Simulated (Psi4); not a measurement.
# BH₂SCl: single-point calculation

The run: single-point calculation of BH₂SCl, SMILES SBCl. Method and program: M06-L/aug-cc-pVDZ, RKS (Psi4 1.11).

The geometry comes from this level: PBE0-D4/def2-TZVP.

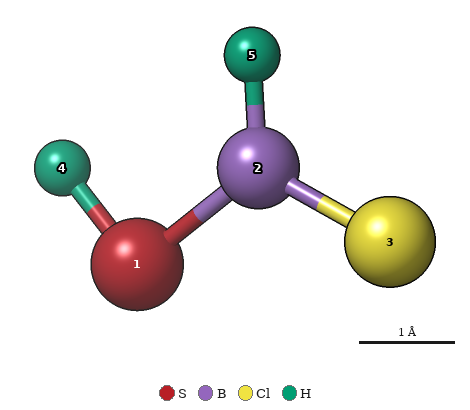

The structure (ball-and-stick view, seen at a tilt; atoms are numbered from 1 in the order of the input).

Input (calc.inp):
```
memory 1.6 GB

molecule {
  0 1
  S     -2.44625047    -0.01662959    -0.61132640
  B      0.76137066    -0.41158235     0.31123789
  Cl     1.67939961    -3.28604476     1.64198303
  H     -2.18754696     2.35875615    -1.46850617
  H      2.28732450     1.21584979     0.04856596
  units au
  symmetry c1
}

set basis aug-cc-pVDZ
set reference rks
set puream true
set scf_type pk
set dft_radial_points 99
set dft_spherical_points 590

E = energy("m06-l")
print_variables()
```

Hardware: 1 thread of Intel Xeon (Granite Rapids), 192 GiB of memory available, shared host.

Command:
```bash
psi4 -n 1 calc.inp calc.out
```

Log:
```
Psi4 1.11 release

   => Loading Basis Set <=

    Name: AUG-CC-PVDZ
    Role: ORBITAL
    Keyword: BASIS

         ---------------------------------------------------------
                                   SCF
                              RKS Reference
                        1 Threads,   1525 MiB Core
         ---------------------------------------------------------

  ==> Geometry <==

    Molecular point group: c1
    Full point group: C1

    Geometry (in Bohr), charge = 0, multiplicity = 1:

       Center              X                  Y                   Z               Mass
    ------------   -----------------  -----------------  -----------------  -----------------
         S           -2.308663085364     1.438610532734    -1.109893458251    31.972071174400
         B            0.898958044636     1.043657772734    -0.187329168251    11.009305360000
         CL           1.816986994636    -1.830804637266     1.143415971749    34.968852682000
         H           -2.049959575364     3.813996272734    -1.967073228251     1.007825032230
         H            2.424911884636     2.671089912734    -0.450001098251     1.007825032230

  Running in c1 symmetry.

  Rotational constants: A =      1.37260  B =      0.10601  C =      0.09841 [cm^-1]
  Rotational constants: A =  41149.49277  B =   3178.07602  C =   2950.22310 [MHz]
  Nuclear repulsion =  115.979431432976767

  Charge       = 0
  Multiplicity = 1
  Electrons    = 40
  Nalpha       = 20
  Nbeta        = 20

  ==> Algorithm <==

  SCF Algorithm Type is PK.
  DIIS enabled.
  MOM disabled.
  Fractional occupation disabled.
  Guess Type is SAD.
  Energy threshold   = 1.00e-06
  Density threshold  = 1.00e-06
  Integral threshold = 1.00e-12

  ==> Primary Basis <==

  Basis Set: AUG-CC-PVDZ
    Blend: AUG-CC-PVDZ
    Number of shells: 41
    Number of basis functions: 95
    Number of Cartesian functions: 101
    Spherical Harmonics?: true
    Max angular momentum: 2

  ==> DFT Potential <==

   => LibXC <=

    Version 7.1.2

   => Composite Functional: M06-L <=

    M06-L Meta-GGA XC Functional

    Deriv               =              1
    GGA                 =           TRUE
    Meta                =           TRUE

    Exchange Hybrid     =          FALSE
    MP2 Hybrid          =          FALSE

   => Exchange Functionals <=

    1.0000   XC_MGGA_X_M06_L

   => Correlation Functionals <=

    1.0000   XC_MGGA_C_M06_L

   => LibXC Density Thresholds  <==

    XC_MGGA_C_M06_L:  1.00E-12
    XC_MGGA_X_M06_L:  1.00E-15

   => Molecular Quadrature <=

    Radial Scheme          =       TREUTLER
    Pruning Scheme         =           NONE
    Nuclear Scheme         =       TREUTLER

    Blocking Scheme        =         OCTREE
    BS radius alpha        =              1
    Pruning alpha          =              1
    Radial Points          =             99
    Spherical Points       =            590
    Total Points           =         283145
    Total Blocks           =           2161
    Max Points             =            256
    Max Functions          =             95
    Weights Tolerance      =       1.00E-15

  ==> Integral Setup <==

  Using in-core PK algorithm.
   Calculation information:
      Number of atoms:                   5
      Number of AO shells:              41
      Number of primitives:            145
      Number of atomic orbitals:       101
      Number of basis functions:        95

      Integral cutoff                 1.00e-12
      Number of threads:                 1

  Performing in-core PK
  Using 20798160 doubles for integral storage.
  We computed 369971 shell quartets total.
  Whereas there are 371091 unique shell quartets.

  ==> DiskJK: Disk-Based J/K Matrices <==

    J tasked:                  Yes
    K tasked:                   No
    wK tasked:                  No
    Memory [MiB]:              621
    Schwarz Cutoff:          1E-12

  Cached 25.0% of DFT collocation blocks in 0.454 [GiB].

  Minimum eigenvalue in the overlap matrix is 2.3900663955E-04.
  Reciprocal condition number of the overlap matrix is 3.1402962751E-05.
    Using symmetric orthogonalization.

  ==> Pre-Iterations <==

  SCF Guess: Superposition of Atomic Densities via on-the-fly atomic UHF (no occupation information).

   -------------------------
    Irrep   Nso     Nmo
   -------------------------
     A         95      95
   -------------------------
    Total      95      95
   -------------------------

  ==> Iterations <==

                        Total Energy        Delta E     RMS |[F,P]|

   @RKS iter SAD:  -884.25140084810891   -8.84251e+02   0.00000e+00
   @RKS iter   1:  -884.36704263179081   -1.15642e-01   4.95028e-03 DIIS/ADIIS
   @RKS iter   2:  -884.25125678205848    1.15786e-01   6.47134e-03 DIIS/ADIIS
   @RKS iter   3:  -884.50920620575948   -2.57949e-01   9.79816e-04 DIIS/ADIIS
   @RKS iter   4:  -884.51386277885001   -4.65657e-03   2.86226e-04 DIIS/ADIIS
   @RKS iter   5:  -884.51431180485429   -4.49026e-04   1.04457e-04 DIIS/ADIIS
   @RKS iter   6:  -884.51437969791368   -6.78931e-05   2.75127e-05 DIIS
   @RKS iter   7:  -884.51438424952141   -4.55161e-06   3.97592e-06 DIIS
   @RKS iter   8:  -884.51438433047952   -8.09581e-08   1.68099e-06 DIIS
   @RKS iter   9:  -884.51438434667250   -1.61930e-08   4.36708e-07 DIIS
  Energy and wave function converged.

  ==> Post-Iterations <==

   Electrons on quadrature grid:
      Ntotal   =   40.0000004854 ; deviation = 4.854e-07

    Orbital Energies [Eh]
    ---------------------

    Doubly Occupied:

       1A   -101.201010     2A    -88.570214     3A     -9.423713
       4A     -7.924099     5A     -7.128913     6A     -7.123175
       7A     -7.121032     8A     -6.723593     9A     -5.834317
      10A     -5.829672    11A     -5.826616    12A     -0.818274
      13A     -0.729240    14A     -0.483132    15A     -0.422734
      16A     -0.376039    17A     -0.340309    18A     -0.335587
      19A     -0.282424    20A     -0.274020

    Virtual:

      21A     -0.072244    22A     -0.020937    23A      0.012642
      24A      0.014478    25A      0.023592    26A      0.025456
      27A      0.039758    28A      0.060856    29A      0.072047
      30A      0.077350    31A      0.085062    32A      0.106974
      33A      0.113704    34A      0.116327    35A      0.128060
      36A      0.141693    37A      0.149302    38A      0.159762
      39A      0.180545    40A      0.195932    41A      0.210166
      42A      0.232116    43A      0.262147    44A      0.287818
      45A      0.299607    46A      0.326189    47A      0.328443
      48A      0.342204    49A      0.358758    50A      0.373263
      51A      0.396304    52A      0.403787    53A      0.411391
      54A      0.428726    55A      0.441882    56A      0.456747
      57A      0.461904    58A      0.494506    59A      0.505389
      60A      0.513807    61A      0.528490    62A      0.634218
      63A      0.666979    64A      0.715128    65A      0.725165
      66A      0.759526    67A      0.797721    68A      0.825482
      69A      0.874066    70A      0.875388    71A      0.934541
      72A      0.935159    73A      0.949910    74A      0.980004
      75A      1.020383    76A      1.032468    77A      1.050316
      78A      1.095106    79A      1.134051    80A      1.153949
      81A      1.184554    82A      1.209986    83A      1.243506
      84A      1.278586    85A      1.286738    86A      1.448011
      87A      1.523320    88A      1.564849    89A      1.652715
      90A      1.718114    91A      1.806446    92A      1.840671
      93A      2.023430    94A      2.159538    95A      2.379666

    Final Occupation by Irrep:
              A
    DOCC [    20 ]
    NA   [    20 ]
    NB   [    20 ]

  @RKS Final Energy:  -884.51438434667250

   => Energetics <=

    Nuclear Repulsion Energy =            115.9794314329767673
    One-Electron Energy =               -1450.3806039992678052
    Two-Electron Energy =                 508.6686775966045388
    DFT Exchange-Correlation Energy =     -58.7818893769859727
    Empirical Dispersion Energy =           0.0000000000000000
    VV10 Nonlocal Energy =                  0.0000000000000000
    Total Energy =                       -884.5143843466725002

Computation Completed

Properties will be evaluated at   0.000000,   0.000000,   0.000000 [a0]

Properties computed using the SCF density matrix

 Multipole Moments:

 ------------------------------------------------------------------------------------
     Multipole            Electronic (a.u.)      Nuclear  (a.u.)        Total (a.u.)
 ------------------------------------------------------------------------------------

 L = 1.  Multiply by 2.5417464519 to convert [e a0] to [Debye]
 Dipole X            :          1.0903209           -1.1800879           -0.0897671
 Dipole Y            :         -3.0237851            3.5974647            0.5736796
 Dipole Z            :          1.4305913           -1.6739440           -0.2433526
 Magnitude           :                                                    0.6295927

 ------------------------------------------------------------------------------------

	total time  =         18 seconds =       0.30 minutes

  Variable Map:
  ----------------------------------------------------------------------------
  "CURRENT ENERGY"              =>    -884.514384346673
  "CURRENT REFERENCE ENERGY"    =>    -884.514384346673
  "DD SOLVATION ENERGY"         =>       0.000000000000
  "DFT FUNCTIONAL TOTAL ENERGY" =>    -884.514384346673
  "DFT TOTAL ENERGY"            =>    -884.514384346673
  "DFT VV10 ENERGY"             =>       0.000000000000
  "DFT XC ENERGY"               =>     -58.781889376986
  "GRID ELECTRONS ALPHA"        =>      20.000000242683
  "GRID ELECTRONS BETA"         =>      20.000000242683
  "GRID ELECTRONS TOTAL"        =>      40.000000485367
  "NUCLEAR REPULSION ENERGY"    =>     115.979431432977
  "ONE-ELECTRON ENERGY"         =>   -1450.380603999268
  "PCM POLARIZATION ENERGY"     =>       0.000000000000
  "PE ENERGY"                   =>       0.000000000000
  "SCF ITERATION ENERGY"        =>    -884.514384346673
  "SCF ITERATIONS"              =>       9.000000000000
  "SCF TOTAL ENERGY"            =>    -884.514384346673
  "TWO-ELECTRON ENERGY"         =>     508.668677596605
  "XC GRID RADIAL POINTS"       =>      99.000000000000
  "XC GRID SPHERICAL POINTS"    =>     590.000000000000
  "XC GRID TOTAL POINTS"        =>  283145.000000000000

  Array Variable Map:
  ----------------------------------------------------------------------------
  "CURRENT DIPOLE"              =>      -0.089767063766 ... -0.243352644287 1 by 3
  "SCF DIPOLE"                  =>      -0.089767063766 ... -0.243352644287 1 by 3
  "SCF TOTAL ENERGIES"          =>    -884.251400848109 ... -884.514384346673 1 by 10

    Psi4 run time: 0:00:17.76
```

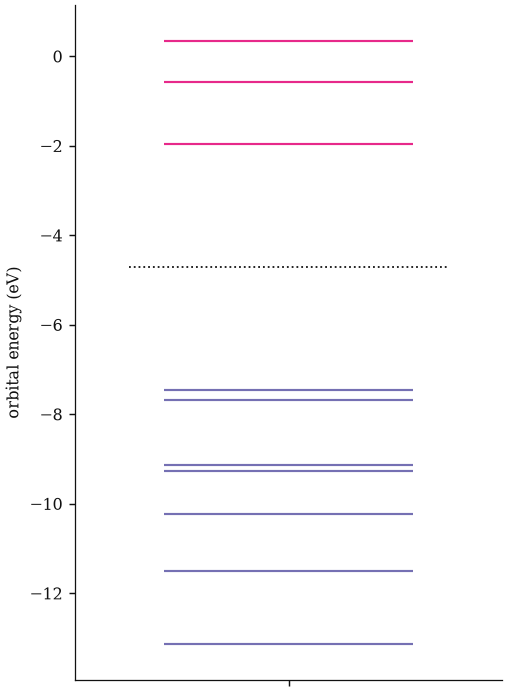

Orbital energies near the frontier; the dotted line parts filled from empty levels, and levels within 0.02 eV of each other stand side by side. Highest filled −7.46 eV, lowest empty −1.97 eV, 5.49 eV apart.

Key numbers:

```tsv
quantity	value
outcome	converged
total energy	−884.514384 hartree
basis functions	95
HOMO	−7.46 eV
LUMO	−1.97 eV
dipole moment	1.60 D
wall time	19 s
peak memory	0.92 GiB
```
